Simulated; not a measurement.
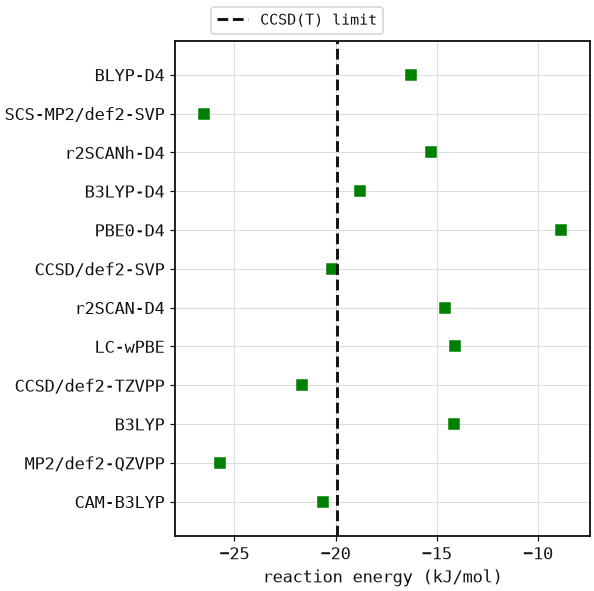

Electronic reaction energy of GeSiH₆ ([SiH3][GeH3]) + CH₆BN (CBN) → CH₈BNSi (CBN[SiH3]) + GeH₄ ([GeH4]) (SMILES in brackets) at several levels (functionals in def2-TZVPP unless a basis is named), isolated molecules at PBE0-D4 triple-zeta geometries, minima by their frequencies, no zero-point or thermal terms. The line is frozen-core CCSD(T) at the basis limit (MP2 extrapolated from triple and quadruple zeta, plus CCSD(T) less MP2 in a smaller set). No dispersion term is added to LC-wPBE, B3LYP and CAM-B3LYP. The distance of SCS-MP2/def2-SVP, CCSD/def2-SVP, CCSD/def2-TZVPP and MP2/def2-QZVPP to the limit includes basis error.

Q: Which level comes closest to the line (CCSD(T) limit), and which misses most?

A: Closest CCSD/def2-SVP (−20.2 kJ/mol), against −19.9 kJ/mol; farthest PBE0-D4 (−8.8 kJ/mol).

Q: What range do the values span, the line included?

A: From −26.5 kJ/mol (SCS-MP2/def2-SVP) to −8.8 kJ/mol (PBE0-D4).

Caveats: no scalar relativity up to krypton; outer-core shells are correlated without core-valence functions, which makes the correlated values less sure; one conformer of each flexible molecule.
